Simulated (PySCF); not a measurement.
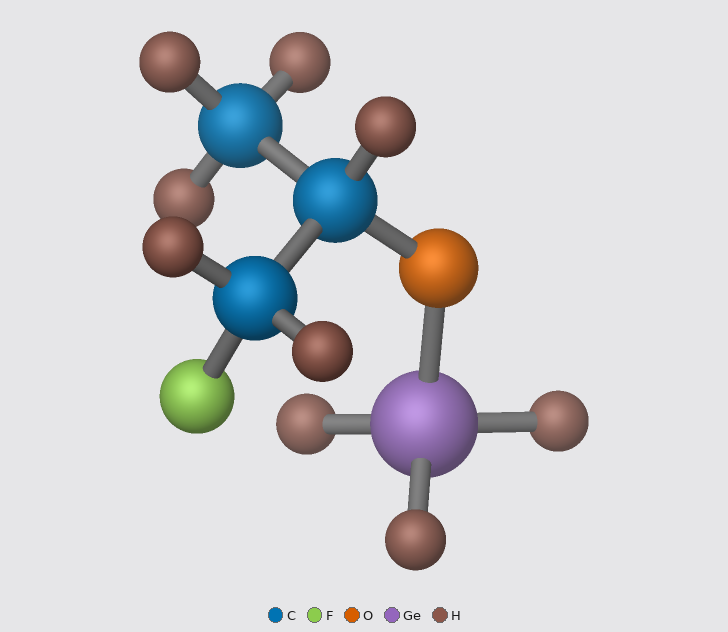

Computed geometry: GFN2-xTB optimisation. No frequency run is at hand to confirm it as a minimum. Level of theory: ωB97X-D/def2-SVPD, gas phase (PySCF 2.14.0). Excitations: vertical, linear response.

### Give the mean static polarisability at this level.

69.9 bohr³.

### Give the LUMO energy (Kohn–Sham orbital) at this level.

1.98 eV.

### Estimate the lowest vertical singlet excitation.

7.13 eV.

### Give the dipole moment at this level.

1.42 D.

The geometry is semi-empirical. Around Ge such bond lengths and angles can be off by a tenth of an ångström or more and by several degrees, and values that hang on the shape move with them.

Run time: the TDDFT wB97X-D/def2-SVPD run behind this (15 atoms in its input) took 40 s on one thread (processor not recorded).
